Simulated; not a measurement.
# ClH4NOZn: the cost of one run

Method: RKS B3LYP-D4/def2-SVP.

### Step 1. Starting point

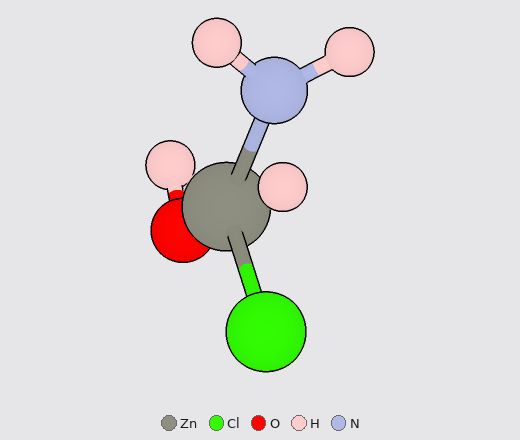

The starting structure, seen from a free direction (zinc grey, chlorine green, oxygen red, hydrogen pink, nitrogen light blue).

Structure file:

```xyz
8

Zn   -0.9437    0.1796   -0.0230
Cl   -0.1139   -0.4990    2.3628
O    -2.4576    0.6753   -0.7175
H     1.1214   -0.4859    1.1142
N     1.2653   -0.2362   -0.1878
H    -2.4392    0.9288   -1.6395
H     1.6280   -1.0717   -0.6237
H     1.9397    0.5092   -0.2855
```

### Step 2. A restrained relaxation towards end A

Springs on the bonds that form and break draw the guess towards this end; the thresholds are loose.

File input.yaml:

```yaml
crystal:
  periodic: [false, false, false]
  atoms:
    - { symbol: Zn, position_ang: [-0.9437, 0.1796, -0.023] }
    - { symbol: Cl, position_ang: [-0.1139, -0.499, 2.3628] }
    - { symbol: O, position_ang: [-2.4576, 0.6753, -0.7175] }
    - { symbol: H, position_ang: [1.1214, -0.4859, 1.1142] }
    - { symbol: "N", position_ang: [1.2653, -0.2362, -0.1878] }
    - { symbol: H, position_ang: [-2.4392, 0.9288, -1.6395] }
    - { symbol: H, position_ang: [1.628, -1.0717, -0.6237] }
    - { symbol: H, position_ang: [1.9397, 0.5092, -0.2855] }
basis:
  gaussian: { orbitals: def2-SVP }
hamiltonian:
  xc: b3lyp
  dispersion: d4
relax:
  f_tol: 0.15
  max_steps: 25
  restrain:
    - { distance: [0, 4], at: 3.23, k: 30.0 }
    - { distance: [3, 1], at: 2.63, k: 30.0 }
    - { distance: [0, 1], at: 2.24, k: 30.0 }
    - { distance: [3, 4], at: 1.02, k: 30.0 }
```

Launch:

```
$ dft run input.yaml --threads 2 --pin off --max-ram 3072MiB --backend cpu --events-out ev --progress --plain --runs-dir out
```

What time and memory should one allow on 2 threads of Intel Xeon Platinum 8259CL at 2.50GHz (Skylake/Cascade Lake), shared host?

About 28 s, with a peak of 0.23 GiB.
